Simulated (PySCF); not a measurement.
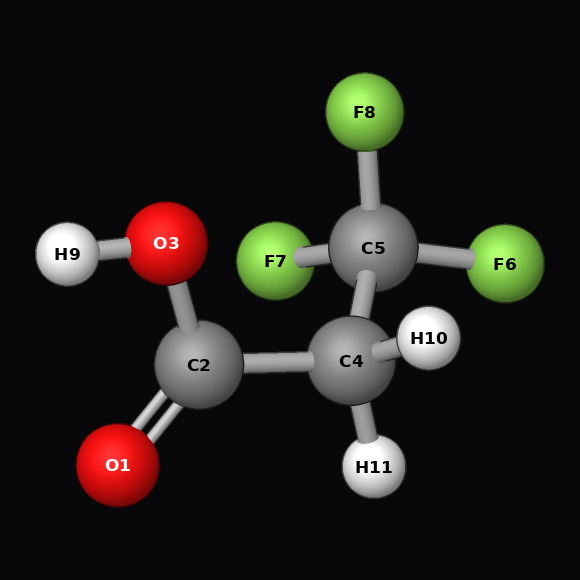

The questions are on isotropic NMR shieldings of the F atoms. The geometry was computed by an optimisation with PBE0-D3(BJ)/def2-TZVP. No frequency run is at hand to confirm it as a minimum. Level of theory: GIAO WP04/pcSseg-2 NMR shielding, non-relativistic, IEF-PCM chloroform (PySCF 2.14.0).

List the isotropic NMR shieldings of the F atoms.

```csv
atom,σ (ppm)
F6,247.2
F7,253.5
F8,253.3
```

The WP04/pcSseg-2 NMR shielding run behind this (11 atoms in its input) took 49 s (wall time) on one thread of Arm Neoverse V1, with a peak memory of 1.4 GiB. The host was shared with other jobs.
